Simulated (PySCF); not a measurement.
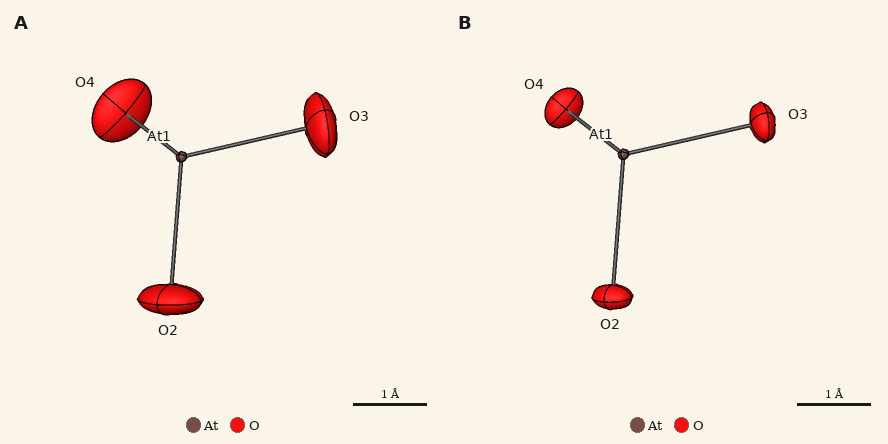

Displacement ellipsoids at the 50 % level, scaled by 3, from the internal vibrations of the free molecule (harmonic, no overall translation or rotation; no half-axis is drawn under 0.075 Å). Charge −1, singlet. Vibrations computed with RKS-based PBE0, At def2-SVPD with ECP60, O def2-SVPD; scalar-relativistic core potentials; density fitting (PySCF 2.14.0). One panel is for 200 K, the other for 600 K.

Which panel is for 600 K?

Answer. A.

How much does the mean-square displacement of O4 grow, and why?

Answer. U_eq goes from 0.0026 to 0.0062 Å², a factor of 2.4. Modes below kT (417 cm⁻¹ at 600 K) grow about in proportion to T, and the lowest lies at 215 cm⁻¹; the mean-square amplitude of a mode is its zero-point value times coth(ħω/2kT), which comes close to 1 only above about 3kT.

The PySCF run behind this (4 atoms in its input) needed 18 s on 4 threads (processor not recorded).
